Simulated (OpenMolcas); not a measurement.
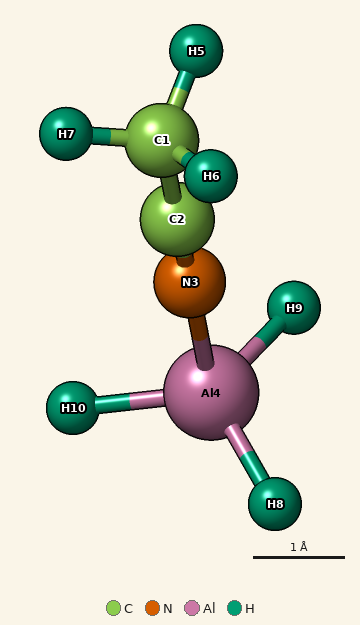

**Figure 1.** The input geometry (ball-and-stick view, seen at an oblique angle; atoms are numbered from 1 in the order of the input). Sticks mark near contacts.

# Frequency calculation of C2H6AlN (part 1 of 2)

The run: frequency calculation of C2H6AlN. Method and program: HF/6-31G*, RHF (OpenMolcas 26.06).

The run did not end well. The geometry comes from this level: PBE0-D4/def2-TZVP.

Input file
```
&GATEWAY
 BASLIB
 $CurrDir
 COORD
 10
 bohr
 C     -1.88878126     2.91830405    -2.29904080
 C     -0.65101065     1.00816889    -0.80199977
 N      0.33126899    -0.50587968     0.38550413
 Al     2.07794285    -3.17908626     2.49047006
 H     -2.83251049     4.26794645    -1.05824663
 H     -3.28509990     2.03542401    -3.53322094
 H     -0.49340749     3.90984335    -3.44875018
 H      1.01686163    -5.65235981     1.11229280
 H      0.92785553    -2.48895828     5.20052629
 H      4.95353909    -2.40996773     1.95813421
 BASIS
 6-31Gs
 GROUP
 NoSym
>>> EXPORT MOLCAS_MAXITER=50
>>> Do While

&SEWARD

&SCF
 PRORBITALS
 0

&SLAPAF
>>> EndDo
>>> COPY $Project.Opt.xyz $CurrDir/final.xyz
>>> COPY $Project.slapaf.h5 $CurrDir/final.slapaf.h5

&MCKINLEY

&MCLR
 THERMOCHEMISTRY
 3
 1.0
 298.15
 End of PT
```

Launched with:
```bash
export MOLCAS_MEM=1860
pymolcas job.input > job.log
```

Log
```
--- Start Module: gateway ---

                                              &GATEWAY

                       available to each process: 1.9 GB of memory, 1 thread

 Basis Set     1 Label: C.6-31GS
 Basis set is read from library:.
 basistype.tbl is not found

 Basis Set     2 Label: N.6-31GS
 Basis set is read from library:.
 basistype.tbl is not found

 Basis Set     3 Label: AL.6-31GS
 Basis set is read from library:.
 basistype.tbl is not found

 Basis Set     4 Label: H.6-31GS
 Basis set is read from library:.
 basistype.tbl is not found

++    Symmetry information:
      ---------------------

                    Character Table for C1

                             E
                    a        1  x, y, xy, Rz, z, xz, Ry, yz, Rx, I
--

++    Basis set information:
      ----------------------

      Basis set label: C.6-31GS.........

      Electronic valence basis set:
      ------------------
      Associated Effective Charge   6.000000 au
      Associated Actual Charge      6.000000 au
      Nuclear Model: Point charge

      Shell  nPrim  nBasis  Cartesian Spherical Contaminant
         s      10       3        X
         p       4       2        X
         d       1       1        X

      Basis set label: N.6-31GS.........

      Electronic valence basis set:
      ------------------
      Associated Effective Charge   7.000000 au
      Associated Actual Charge      7.000000 au
      Nuclear Model: Point charge

      Shell  nPrim  nBasis  Cartesian Spherical Contaminant
         s      10       3        X
         p       4       2        X
         d       1       1        X

      Basis set label: AL.6-31GS.........

      Electronic valence basis set:
      ------------------
      Associated Effective Charge  13.000000 au
      Associated Actual Charge     13.000000 au
      Nuclear Model: Point charge

      Shell  nPrim  nBasis  Cartesian Spherical Contaminant
         s      16       4        X
         p      10       3        X
         d       1       1        X

      Basis set label: H.6-31GS.........

      Electronic valence basis set:
      ------------------
      Associated Effective Charge   1.000000 au
      Associated Actual Charge      1.000000 au
      Nuclear Model: Point charge

      Shell  nPrim  nBasis  Cartesian Spherical Contaminant
         s       4       2        X
--

++    Molecular structure info:
      -------------------------

                    ************************************************
                    **** Cartesian Coordinates / bohr, angstrom ****
                    ************************************************

     Center  Label                x              y              z                     x              y              z
        1      C1              -1.888781       2.918304      -2.299041             -0.999500       1.544300      -1.216600
        2      C2              -0.651011       1.008169      -0.802000             -0.344500       0.533500      -0.424400
        3      N3               0.331269      -0.505880       0.385504              0.175300      -0.267700       0.204000
        4      AL4              2.077943      -3.179086       2.490470              1.099600      -1.682300       1.317900
        5      H5              -2.832510       4.267946      -1.058247             -1.498900       2.258500      -0.560000
        6      H6              -3.285100       2.035424      -3.533221             -1.738400       1.077100      -1.869700
        7      H7              -0.493407       3.909843      -3.448750             -0.261100       2.069000      -1.825000
        8      H8               1.016862      -5.652360       1.112293              0.538100      -2.991100       0.588600
        9      H9               0.927856      -2.488958       5.200526              0.491000      -1.317100       2.752000
       10      H10              4.953539      -2.409968       1.958134              2.621300      -1.275300       1.036200

                    ***************************************
                    *    InterNuclear Distances / bohr    *
                    ***************************************

               1 C1            2 C2            3 N3            4 AL4           5 H5            6 H6
    1 C1       0.000000
    2 C2       2.724303        0.000000
    3 N3       4.884715        2.160412        0.000000
    4 AL4      8.709333        5.985036        3.824629        0.000000
    5 H5       2.061972        3.930745        5.906211        9.600221        0.000000
    6 H6       2.062131        3.931062        5.907009        9.604072        3.363702        0.000000
    7 H7       2.062050        3.930629        5.905947        9.598912        3.363651        3.363648
    8 H8       9.671413        7.128040        5.242568        3.023632       10.860082        9.959402
    9 H9       9.665166        7.124117        5.241465        3.023803        9.948284       10.700344
   10 H10      9.660816        7.121304        5.240620        3.023901       10.691850       10.853187

               7 H7            8 H8            9 H9           10 H10
    7 H7       0.000000
    8 H8      10.701390        0.000000
    9 H9      10.852402        5.169979        0.000000
   10 H10      9.942014        5.169718        5.169669        0.000000

                    *******************************************
                    *    InterNuclear Distances / angstrom    *
                    *******************************************

               1 C1            2 C2            3 N3            4 AL4           5 H5            6 H6
    1 C1       0.000000
    2 C2       1.441639        0.000000
    3 N3       2.584880        1.143241        0.000000
    4 AL4      4.608781        3.167144        2.023906        0.000000
    5 H5       1.091149        2.080061        3.125432        5.080218        0.000000
    6 H6       1.091233        2.080228        3.125855        5.082256        1.779994        0.000000
    7 H7       1.091190        2.079999        3.125292        5.079525        1.779967        1.779966
    8 H8       5.117892        3.771996        2.774247        1.600037        5.746908        5.270289
    9 H9       5.114586        3.769920        2.773664        1.600127        5.264405        5.662378
   10 H10      5.112284        3.768432        2.773217        1.600180        5.657883        5.743259

               7 H7            8 H8            9 H9           10 H10
    7 H7       0.000000
    8 H8       5.662932        0.000000
    9 H9       5.742844        2.735835        0.000000
   10 H10      5.261087        2.735697        2.735671        0.000000

                    **************************************
                    *    Valence Bond Angles / degree    *
                    **************************************
                          Atom centers                 Phi
                      2 C2       1 C1       5 H5       109.65
                      2 C2       1 C1       6 H6       109.65
                      2 C2       1 C1       7 H7       109.64
                      5 H5       1 C1       6 H6       109.30
                      5 H5       1 C1       7 H7       109.30
                      6 H6       1 C1       7 H7       109.29
                      1 C1       2 C2       3 N3       179.97

           ***************************************************************
           *              Valence Dihedral Angles / degree               *
           ***************************************************************
                    Atom centers                       Phi1     Phi2     Theta
           3 N3       2 C2       1 C1       5 H5        179.97   109.65   -69.97
           3 N3       2 C2       1 C1       6 H6        179.97   109.65   170.02
           3 N3       2 C2       1 C1       7 H7        179.97   109.64    50.03
--

            Nuclear Potential Energy            131.58428360 au

--- Stop Module: gateway /rc=_RC_ALL_IS_WELL_ ---

>>> EXPORT MOLCAS_MAXITER = 50

--- Start Module: seward ---

                                              &SEWARD

                       available to each process: 1.9 GB of memory, 1 thread

               SEWARD will generate:
                  Multipole Moment integrals up to order  2
                  Kinetic Energy integrals
                  Nuclear Attraction integrals (point charge)
                  One-Electron Hamiltonian integrals
                  Velocity integrals
                  Orbital angular momentum around (  0.4296  -0.6488   0.5014 )
                  Velocity quadrupole around (  0.4296  -0.6488   0.5014 )
                  Two-Electron Repulsion integrals

                   Integrals are discarded if absolute value <: 1.00E-14
                   Integral cutoff threshold is set to       <: 1.00E-16

            Nuclear Potential Energy            131.58428360 au

      Basis set specifications :
      Symmetry species         a
      Basis functions           76

--- Stop Module: seward /rc=_RC_ALL_IS_WELL_ ---
--- Module seward spent 1 second ---

--- Start Module: scf ---

                                                &SCF

                       available to each process: 1.9 GB of memory, 1 thread

++    Input section:
      --------------

      Header of the integral files:

      Cartesian coordinates in angstrom:
      -----------------------------------------------------
      No.  Label        X            Y            Z
      -----------------------------------------------------
       1   C1        -0.99950000   1.54430000  -1.21660000
       2   C2        -0.34450000   0.53350000  -0.42440000
       3   N3         0.17530000  -0.26770000   0.20400000
       4   AL4        1.09960000  -1.68230000   1.31790000
       5   H5        -1.49890000   2.25850000  -0.56000000
       6   H6        -1.73840000   1.07710000  -1.86970000
       7   H7        -0.26110000   2.06900000  -1.82500000
       8   H8         0.53810000  -2.99110000   0.58860000
       9   H9         0.49100000  -1.31710000   2.75200000
      10   H10        2.62130000  -1.27530000   1.03620000
      -----------------------------------------------------
      Nuclear repulsion energy =  131.58428360
--

++    Orbital specifications:
      -----------------------

      Symmetry species               1
                                     a
      Frozen orbitals                0
      Occupied orbitals             19
      Secondary orbitals            57
      Deleted orbitals               0
      Total number of orbitals      76
      Number of basis functions     76
--
```

The OpenMolcas run behind this (10 atoms in its input) lasted 6.6 s of wall time on one thread of Intel Xeon Platinum 8375C (Ice Lake). The host was shared with other jobs, which can slow a run.
